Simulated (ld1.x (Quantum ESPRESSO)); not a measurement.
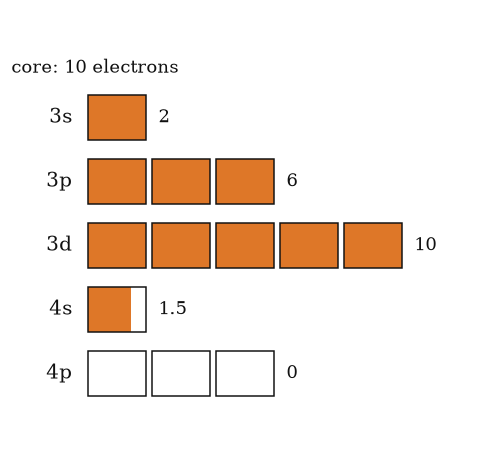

The valence shells of the reference configuration: a box for each of the 2l + 1 orbitals, shaded by the share of the shell that is filled, with the electron count at the right.

## Zn: pseudopotential generation (part 1 of 2)

- system: zinc (Zn, Z = 30), core [Ne], reference valence 3s2 3p6 3d10 4s1.5 4p0 (an ion of charge +0.5), valence charge 20.
- method: ultrasoft potential, Wu–Cohen, scalar-relativistic, made with ld1.x (Quantum ESPRESSO) 7.5

## Input
```
 &input
   title='Zn', zed=30., rel=1, dft='WC', iswitch=3,
   config='[Ar] 3d10 4s1.5 4p0 4f-2',
   nld=4, rlderiv=1.50, eminld=-12.0, emaxld=5.0, deld=0.04
 /
 &inputp
   pseudotype=3, tm=.true., lloc=-1, rcloc=1.15,
   nlcc=.false.,
   file_pseudopw='Zn.UPF', file_wfcaegen='ae.wfc', file_wfcncgen='nc.wfc', file_beta='beta', file_chi='chi', file_wfcusgen='us.wfc'
 /
7
3S  1  0   2.00   0.00  0.90  1.00  0.0
4S  2  0   1.50   0.00  0.90  1.00  0.0
3P  2  1   6.00   0.00  1.20  1.35  0.0
4P  3  1   0.00   0.00  1.20  1.35  0.0
3D  3  2  10.00   0.00  0.65  0.75  0.0
3D  3  2   0.00   1.20  0.65  0.75  0.0
4F  4  3  -2.00   0.25  0.80  1.10  0.0
 &test
   configts(1)='3s2 3p6 3d10 4s1.5 4p0'
 /
```

## Input of the test run
```
 &input
   title='Zn', zed=30., rel=1, dft='WC', iswitch=2,
   config='[Ar] 3d10 4s1.5 4p0 4f-2'
 /
 &test
   file_pseudo='Zn.UPF', nconf=8,
   configts(1)='3s2 3p6 3d10 4s1.5 4p0',
   configts(2)='3s2 3p6 3d10 4s2 4p0',
   configts(3)='3s2 3p6 3d10 4s1 4p0',
   configts(4)='3s2 3p6 3d10 4s0 4p0',
   configts(5)='3s2 3p6 3d8 4s0 4p0',
   configts(6)='3s2 3p6 3d10 4s0 4p2',
   configts(7)='3s2 3p5 3d10 4s2 4p0',
   configts(8)='3s2 3p6 3d9 4s0 4p0'
 /
```

Run as:
```bash
ld1.x < Zn.in > Zn.out
```

## The program's output
```
     Program LD1 v.7.5

     !!!!!!!!!!!!!!!!!!! WARNING !!!!!!!!!!!!!!!!!!!!!!!
     Message from routine ld1_readin:
     US requires at least two energies per channel 4F
     !!!!!!!!!!!!!!!!!!!!!!!!!!!!!!!!!!!!!!!!!!!!!!!!!!!
     --------------------------- All-electron run ----------------------------

     Zn
     scalar relativistic calculation

     atomic number is 30.00
     dft =WC   lsd =0 sic =0 latt =0  beta=0.20 tr2=1.0E-14
     Exchange-correlation= WC
                           (   1   4  11   4   0   0   0)
     mesh =1201 r(mesh) =  99.36527 a.u. xmin = -7.00 dx = 0.01250
     1 Ry =  13.60569312 eV, c = 137.03599908

     n l     nl                  e(Ry)          e(Ha)          e(eV)
     1 0     1S 1( 2.00)      -700.2910      -350.1455     -9527.9447
     2 0     2S 1( 2.00)       -85.4384       -42.7192     -1162.4493
     2 1     2P 1( 6.00)       -74.1362       -37.0681     -1008.6742
     3 0     3S 1( 2.00)        -9.8224        -4.9112      -133.6400
     3 1     3P 1( 6.00)        -6.4654        -3.2327       -87.9657
     3 2     3D 1(10.00)        -1.0875        -0.5437       -14.7960
     4 0     4S 1( 1.50)        -0.7262        -0.3631        -9.8811
     4 1     4P 1( 0.00)        -0.3079        -0.1539        -4.1887

     final scf error:  3.5E-15 reached in  27 iterations

     Etot =   -3590.829546 Ry,   -1795.414773 Ha,  -48855.724865 eV

     Ekin =    3647.977485 Ry,    1823.988742 Ha,   49633.262176 eV
     Encl =   -8644.504491 Ry,   -4322.252246 Ha, -117614.475306 eV
     Eh   =    1547.586445 Ry,     773.793223 Ha,   21055.986255 eV
     Exc  =    -141.888985 Ry,     -70.944493 Ha,   -1930.497990 eV

     normalization and overlap integrals

     s(1S/1S) =  1.000000  <r> =   0.0503  <r2> =    0.0034  r(max) =   0.0329
     s(2S/2S) =  1.000000  <r> =   0.2263  <r2> =    0.0604  r(max) =   0.1894
     s(2P/2P) =  1.000000  <r> =   0.1983  <r2> =    0.0482  r(max) =   0.1513
     s(3S/3S) =  1.000000  <r> =   0.6815  <r2> =    0.5370  r(max) =   0.5908
     s(3P/3P) =  1.000000  <r> =   0.7136  <r2> =    0.6023  r(max) =   0.5908
     s(3D/3D) =  1.000000  <r> =   0.9049  <r2> =    1.1056  r(max) =   0.5620
     s(4S/4S) =  1.000000  <r> =   2.4929  <r2> =    7.2161  r(max) =   2.0366
     s(4P/4P) =  1.000000  <r> =   3.5047  <r2> =   14.5950  r(max) =   2.7150

     ------------------------ End of All-electron run ------------------------

     --------------------- Generating US pseudopotential ---------------------

      Generating local potential from pseudized AE potential:
      Matching radius rcloc =   1.1500

      Local pseudo, rcloc= 1.160 Estimated cut-off energy=    18.27 Ry

      Wfc   3S  rcut= 0.904  Using Troullier-Martins method
      Wfc-us  3S rcutus= 0.999  Estimated cut-off energy=    52.60 Ry

      Wfc   4S  rcut= 0.904  Using Troullier-Martins method
      Wfc-us  4S rcutus= 0.999  Estimated cut-off energy=   102.25 Ry

      Wfc   3P  rcut= 1.190  Using Troullier-Martins method
      Wfc-us  3P rcutus= 1.348  Estimated cut-off energy=    47.28 Ry

      Wfc   4P  rcut= 1.190  Using Troullier-Martins method
      Wfc-us  4P rcutus= 1.348  Estimated cut-off energy=    89.71 Ry

      Wfc   3D  rcut= 0.653  Using Troullier-Martins method
      Wfc-us  3D rcutus= 0.759  Estimated cut-off energy=   196.22 Ry

      Wfc   3D  rcut= 0.653  Using Troullier-Martins method
      Wfc-us  3D rcutus= 0.759  Estimated cut-off energy=   204.44 Ry

      Wfc   4F  rcut= 0.798  Using Troullier-Martins method
      Wfc-us  4F rcutus= 1.104  Estimated cut-off energy=   114.36 Ry

     ------------------- End of pseudopotential generation -------------------

     --------------------------- All-electron run ----------------------------

     Zn
     scalar relativistic calculation

     atomic number is 30.00
     dft =WC   lsd =0 sic =0 latt =0  beta=0.20 tr2=1.0E-14
     Exchange-correlation= WC
                           (   1   4  11   4   0   0   0)
     mesh =1201 r(mesh) =  99.36527 a.u. xmin = -7.00 dx = 0.01250
     1 Ry =  13.60569312 eV, c = 137.03599908

     n l     nl                  e(Ry)          e(Ha)          e(eV)
     1 0     1S 1( 2.00)      -700.2910      -350.1455     -9527.9447
     2 0     2S 1( 2.00)       -85.4384       -42.7192     -1162.4493
     2 1     2P 1( 6.00)       -74.1362       -37.0681     -1008.6742
     3 0     3S 1( 2.00)        -9.8224        -4.9112      -133.6400
     3 1     3P 1( 6.00)        -6.4654        -3.2327       -87.9657
     3 2     3D 1(10.00)        -1.0875        -0.5437       -14.7960
     4 0     4S 1( 1.50)        -0.7262        -0.3631        -9.8811
     4 1     4P 1( 0.00)        -0.3079        -0.1539        -4.1887

     final scf error:  3.5E-15 reached in  27 iterations

     Etot =   -3590.829546 Ry,   -1795.414773 Ha,  -48855.724865 eV

     Ekin =    3647.977485 Ry,    1823.988742 Ha,   49633.262176 eV
     Encl =   -8644.504491 Ry,   -4322.252246 Ha, -117614.475306 eV
     Eh   =    1547.586445 Ry,     773.793223 Ha,   21055.986255 eV
     Exc  =    -141.888985 Ry,     -70.944493 Ha,   -1930.497990 eV

     normalization and overlap integrals

     s(1S/1S) =  1.000000  <r> =   0.0503  <r2> =    0.0034  r(max) =   0.0329
     s(2S/2S) =  1.000000  <r> =   0.2263  <r2> =    0.0604  r(max) =   0.1894
     s(2P/2P) =  1.000000  <r> =   0.1983  <r2> =    0.0482  r(max) =   0.1513
     s(3S/3S) =  1.000000  <r> =   0.6815  <r2> =    0.5370  r(max) =   0.5908
     s(3P/3P) =  1.000000  <r> =   0.7136  <r2> =    0.6023  r(max) =   0.5908
     s(3D/3D) =  1.000000  <r> =   0.9049  <r2> =    1.1056  r(max) =   0.5620
     s(4S/4S) =  1.000000  <r> =   2.4929  <r2> =    7.2161  r(max) =   2.0366
     s(4P/4P) =  1.000000  <r> =   3.5047  <r2> =   14.5950  r(max) =   2.7150

     ------------------------ End of All-electron run ------------------------

     Computing logarithmic derivative in   1.49941
     Computing logarithmic derivative in   1.49941
     Computing the partial wave expansion
     R is outside the sphere for l=    0 j= 0.00
     R is outside the sphere for l=    0 j= 0.00
     R is outside the sphere for l=    1 j= 0.00
     R is outside the sphere for l=    1 j= 0.00
     R is outside the sphere for l=    2 j= 0.00
     R is outside the sphere for l=    2 j= 0.00
     R is outside the sphere for l=    3 j= 0.00

     ---------------------- Testing the pseudopotential ----------------------

     Zn
     scalar relativistic calculation

     atomic number is 30.00   valence charge is 20.00
     dft =WC   lsd =0 sic =0 latt =0  beta=0.20 tr2=1.0E-14
     mesh =1201 r(mesh) =  99.36527 xmin = -7.00 dx = 0.01250

     n l     nl             e AE (Ry)        e PS (Ry)    De AE-PS (Ry)
     1 0     3S   1( 2.00)       -9.82236       -9.93012        0.10777  !
     2 1     3P   1( 6.00)       -6.46536       -6.57479        0.10943  !
     3 2     3D   1(10.00)       -1.08748       -1.19453        0.10705  !
     2 0     4S   1( 1.50)       -0.72625       -0.62771       -0.09854  !
     3 1     4P   1( 0.00)       -0.30786       -0.27670       -0.03116  !

     eps = 2.1E-15  iter = 43

     Etot =   -3590.829546 Ry,   -1795.414773 Ha,  -48855.724865 eV
     Etotps =  -452.952711 Ry,    -226.476356 Ha,   -6162.735587 eV

     Ekin =     190.589296 Ry,      95.294648 Ha,    2593.099480 eV
     Encl =    -959.955215 Ry,    -479.977608 Ha,  -13060.856071 eV
     Ehrt =     393.462746 Ry,     196.731373 Ha,    5353.333374 eV
     Ecxc =     -41.038905 Ry,     -20.519452 Ha,    -558.362746 eV
     Epseu=     -36.010633 Ry,     -18.005317 Ha,    -489.949624 eV

     ---------------------- End of pseudopotential test ----------------------
```

## Output of the test run (extracts)
```
     ---------------------- Testing the pseudopotential ----------------------

     Zn
     scalar relativistic calculation

     atomic number is 30.00   valence charge is 20.00
     dft =WC   lsd =0 sic =0 latt =0  beta=0.20 tr2=1.0E-14
     mesh =1201 r(mesh) =  99.36527 xmin = -7.00 dx = 0.01250

     n l     nl             e AE (Ry)        e PS (Ry)    De AE-PS (Ry)
     1 0     3S   1( 2.00)       -9.82236       -9.93012        0.10777  !
     2 1     3P   1( 6.00)       -6.46536       -6.57479        0.10943  !
     3 2     3D   1(10.00)       -1.08748       -1.19453        0.10705  !
     2 0     4S   1( 1.50)       -0.72625       -0.62771       -0.09854  !
     3 1     4P   1( 0.00)       -0.30786       -0.27670       -0.03116  !

     eps = 1.8E-15  iter = 43

     Etot =   -3590.829546 Ry,   -1795.414773 Ha,  -48855.724865 eV
     Etotps =  -452.952711 Ry,    -226.476356 Ha,   -6162.735588 eV

     Ekin =     190.589296 Ry,      95.294648 Ha,    2593.099480 eV
     Encl =    -959.955215 Ry,    -479.977608 Ha,  -13060.856072 eV
     Ehrt =     393.462746 Ry,     196.731373 Ha,    5353.333374 eV
     Ecxc =     -41.038905 Ry,     -20.519452 Ha,    -558.362746 eV
     Epseu=     -36.010633 Ry,     -18.005317 Ha,    -489.949624 eV

     ---------------------- End of pseudopotential test ----------------------

     ---------------------- Testing the pseudopotential ----------------------

     Zn
     scalar relativistic calculation

     atomic number is 30.00   valence charge is 20.00
     dft =WC   lsd =0 sic =0 latt =0  beta=0.20 tr2=1.0E-14
     mesh =1201 r(mesh) =  99.36527 xmin = -7.00 dx = 0.01250

     n l     nl             e AE (Ry)        e PS (Ry)    De AE-PS (Ry)
     1 0     3S   1( 2.00)       -9.48157       -9.62506        0.14349  !
     2 1     3P   1( 6.00)       -6.12405       -6.26883        0.14478  !
     3 2     3D   1(10.00)       -0.74791       -0.88906        0.14115  !
     2 0     4S   1( 2.00)       -0.44229       -0.37872       -0.06356  !
     3 1     4P   1( 0.00)       -0.07794       -0.07687       -0.00107

     eps = 4.1E-15  iter = 36

     Etot =   -3591.120729 Ry,   -1795.560365 Ha,  -48859.686611 eV
     Etotps =  -453.203532 Ry,    -226.601766 Ha,   -6166.148182 eV
     dEtot_ae =      -0.291183 Ry
     dEtot_ps =      -0.250821 Ry,   Delta E=      -0.040362 Ry

     Ekin =     190.921551 Ry,      95.460776 Ha,    2597.620036 eV
     Encl =    -966.006269 Ry,    -483.003134 Ha,  -13143.184849 eV
     Ehrt =     399.456289 Ry,     199.728145 Ha,    5434.879687 eV
     Ecxc =     -41.215595 Ry,     -20.607798 Ha,    -560.766740 eV
     Epseu=     -36.359509 Ry,     -18.179754 Ha,    -494.696317 eV

     ---------------------- End of pseudopotential test ----------------------

     ---------------------- Testing the pseudopotential ----------------------

     Zn
     scalar relativistic calculation

     atomic number is 30.00   valence charge is 20.00
     dft =WC   lsd =0 sic =0 latt =0  beta=0.20 tr2=1.0E-14
     mesh =1201 r(mesh) =  99.36527 xmin = -7.00 dx = 0.01250

     n l     nl             e AE (Ry)        e PS (Ry)    De AE-PS (Ry)
     1 0     3S   1( 2.00)      -10.19413      -10.26267        0.06854  !
     2 1     3P   1( 6.00)       -6.83772       -6.90857        0.07085  !
     3 2     3D   1(10.00)       -1.45701       -1.52737        0.07036  !
     2 0     4S   1( 1.00)       -1.02903       -0.89141       -0.13762  !
     3 1     4P   1( 0.00)       -0.56523       -0.49680       -0.06843  !

     eps = 6.9E-15  iter = 34

     Etot =   -3590.391428 Ry,   -1795.195714 Ha,  -48849.763959 eV
     Etotps =  -452.573390 Ry,    -226.286695 Ha,   -6157.574656 eV
     dEtot_ae =       0.438119 Ry
     dEtot_ps =       0.379321 Ry,   Delta E=       0.058797 Ry

     Ekin =     190.091618 Ry,      95.045809 Ha,    2586.328223 eV
     Encl =    -953.372002 Ry,    -476.686001 Ha,  -12971.286897 eV
     Ehrt =     387.076126 Ry,     193.538063 Ha,    5266.438986 eV
     Ecxc =     -40.858638 Ry,     -20.429319 Ha,    -555.910090 eV
     Epseu=     -35.510493 Ry,     -17.755247 Ha,    -483.144877 eV

     ---------------------- End of pseudopotential test ----------------------

     ---------------------- Testing the pseudopotential ----------------------

     Zn
     scalar relativistic calculation

     atomic number is 30.00   valence charge is 20.00
     dft =WC   lsd =0 sic =0 latt =0  beta=0.20 tr2=1.0E-14
     mesh =1201 r(mesh) =  99.36527 xmin = -7.00 dx = 0.01250

     n l     nl             e AE (Ry)        e PS (Ry)    De AE-PS (Ry)
     1 0     3S   1( 2.00)      -11.01511      -11.03199        0.01687  !
     2 1     3P   1( 6.00)       -7.65972       -7.66804        0.00832  !
     3 2     3D   1(10.00)       -2.26904       -2.27937        0.01033  !
     2 0     4S   1( 0.00)       -1.67911       -1.41596       -0.26314  !
     3 1     4P   1( 0.00)       -1.13600       -0.96982       -0.16618  !

     eps = 9.4E-15  iter = 75

     Etot =   -3589.042826 Ry,   -1794.521413 Ha,  -48831.415297 eV
     Etotps =  -451.445876 Ry,    -225.722938 Ha,   -6142.234052 eV
     dEtot_ae =       1.786720 Ry
     dEtot_ps =       1.506835 Ry,   Delta E=       0.279885 Ry

     Ekin =     194.964052 Ry,      97.482026 Ha,    2652.621058 eV
     Encl =    -937.915893 Ry,    -468.957947 Ha,  -12760.995820 eV
     Ehrt =     373.116462 Ry,     186.558231 Ha,    5076.508082 eV
     Ecxc =     -40.529937 Ry,     -20.264968 Ha,    -551.437879 eV
     Epseu=     -41.080560 Ry,     -20.540280 Ha,    -558.929493 eV

     ---------------------- End of pseudopotential test ----------------------
```

(Continued in part 2.) Outcome of the run: generated; the Bessel test doesn't meet the 3s level; the pseudo-atom misses its reference levels by up to 1.49 eV (3p).

The run behind this needed 3.2 s of wall time on one thread (processor not recorded).
